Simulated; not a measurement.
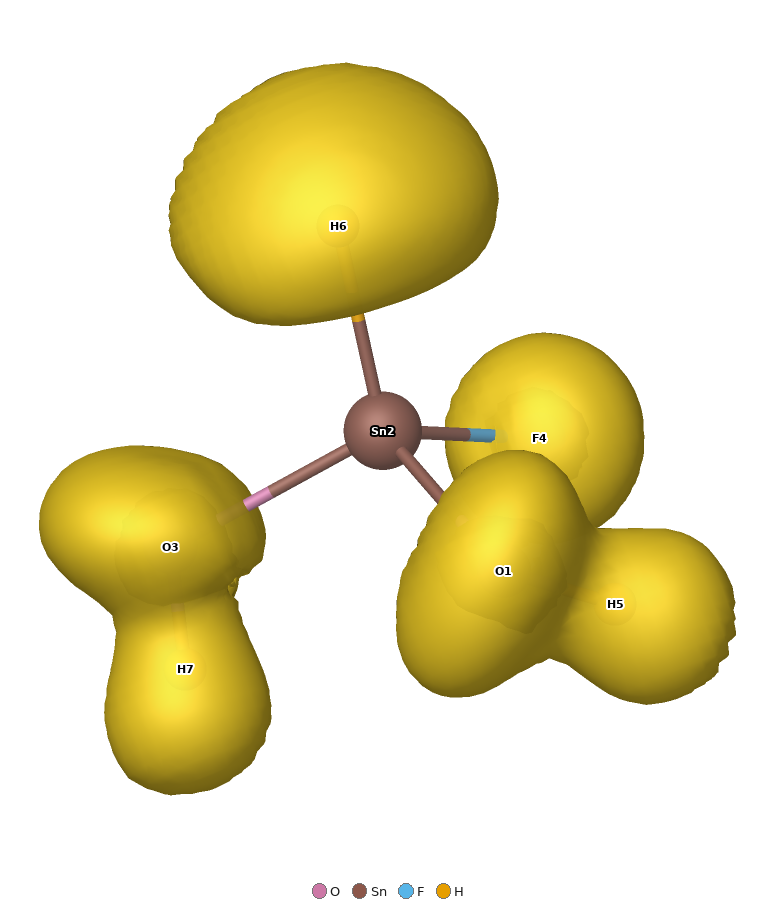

The picture shows: FH3O2Sn. Isosurface of the electron localisation function at 0.75 (yellow), seen at a tilt. Core shells and regions of very low density are left out.

Core potentials replace the inner electrons of Sn.

Level of theory: UKS r2SCANh-D4/def2-SVP.

```xyz
7

O    -0.5073    1.2607   -0.9837
Sn   -0.1216    0.0325    0.5046
O     1.7019   -0.6607    0.3162
F    -1.3627   -1.4113    0.1554
H    -1.2484    0.9295   -1.5071
H    -0.3296    0.6384    2.0697
H     1.9290   -0.8572   -0.6008
```

Where are the electrons localised?

Answer. The ELF exceeds this value in one region around a hydrogen nucleus, one region wrapped around F (its valence shell) and two joined regions spread over several atoms (H, O), in which their bonds and any lone pairs are merged.

Values along some short contacts:
Sn–F (1.94 Å): the ELF peaks at about 0.80 in the valence shell of F, 0.5 Å from its nucleus, and drops to about 0.10 between the two atoms. Sn–O (1.96 Å): the ELF peaks at about 0.85 in the valence shell of O, 0.6 Å from its nucleus, and drops to about 0.15 between the two atoms.

The r2SCANh-D4/def2-SVP relaxation behind this (7 atoms in its input) took 36 s of wall time on 2 threads of Intel Xeon 6975P-C (Granite Rapids), with a peak memory of 0.31 GiB. The host was shared, so the time is rough. The program was a development build.
